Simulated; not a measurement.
# The band structure of PtTe₂

A single layer of PtTe₂ with a hexagonal cell, 2.8 Å from its lowest to its highest nuclei; a = 3.977 Å in the plane. The plot shows bands taken from a PBE calculation by the program (a plane-wave cutoff of 420 eV and 6 × 6 × 1 k-points). Dots are the computed points. Zero is the top of the valence band.

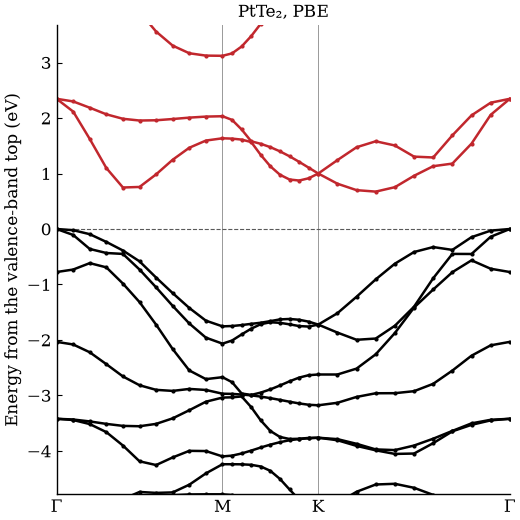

Along this path the valence-band top lies at Γ and the conduction-band bottom between K and Γ (about 30 % of the way from K). The gap between them is 0.67 eV and indirect; the smallest vertical gap is 1.14 eV, between Γ and M (about 40 % of the way from Γ). Spin–orbit coupling is left out.

| point | highest filled (eV) | lowest empty (eV) | difference (eV) |
| --- | --- | --- | --- |
| Γ | 0.00 | 2.35 | 2.35 |
| M | −1.75 | 1.63 | 3.39 |
| K | −1.72 | 1.00 | 2.72 |

Measured cost: 6.3 s on 4 threads of Arm Neoverse N1, shared host (SCF and bands, PBE, Te2Pt, 3 atoms, k-mesh 6×6×1, cutoff 420 eV).
